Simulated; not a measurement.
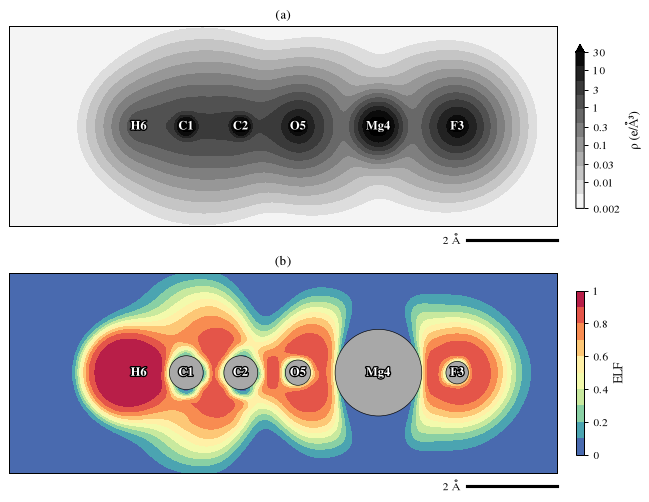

Figure. C₂HFMgO (SMILES C#C[O][Mg][F]). (a) total electron density; (b) ELF on a plane that holds the molecular axis. Grey discs cover the atomic cores in the ELF map.

Geometry: PBE0-D3(BJ)/def2-SVP.

Level of theory: isolated molecule in a Gaussian basis; Kohn-Sham density functional theory, functional PBE0.

```xyz
6

C     0.0000    0.0000   -2.1559
C     0.0000    0.0000   -0.9414
F     0.0000    0.0000    3.8734
Mg    0.0000    0.0000    2.1213
O     0.0000    0.0000    0.3298
H     0.0000    0.0000   -3.2272
```

Q: Interpret the plot.

A: The plane passes through C, F, Mg, O and H nuclei. C–C (1.21 Å): the density is about 2.7 e/Å³ at the midpoint; the ELF peaks at about 0.80 between the atoms: a short, multiple covalent bond. C–O (1.27 Å): ρ is about 2.8 e/Å³ halfway; the ELF peaks at about 0.90 between the atoms: a short, strongly polar bond. Mg–F (1.75 Å): the density is about 0.64 e/Å³ at the midpoint; the ELF peaks at about 0.85 in the valence shell of F, 0.6 Å from its nucleus, and is about 0.15 at the midpoint; a largely ionic contact. Mg–O (1.79 Å): ρ at the midpoint is about 0.58 e/Å³; the ELF peaks at about 0.80 in the valence shell of O, 0.5 Å from its nucleus, and is about 0.25 at the midpoint: a largely ionic contact. C–H (1.07 Å): ρ at the midpoint is about 2.1 e/Å³; the ELF climbs to about 1 towards the hydrogen, as it does in any bond to H; an ordinary covalent bond to hydrogen.

Time and hardware: the run behind this (6 atoms in its input) needed 13 s on 2 threads of Intel Xeon at 2.5 GHz (Skylake/Cascade Lake). The command was `dft run input.yaml --threads 2 --pin off --max-ram 4350MiB --events-out events.jsonl --progress --plain --runs-dir runs`. The host was shared, and the program was a development build.
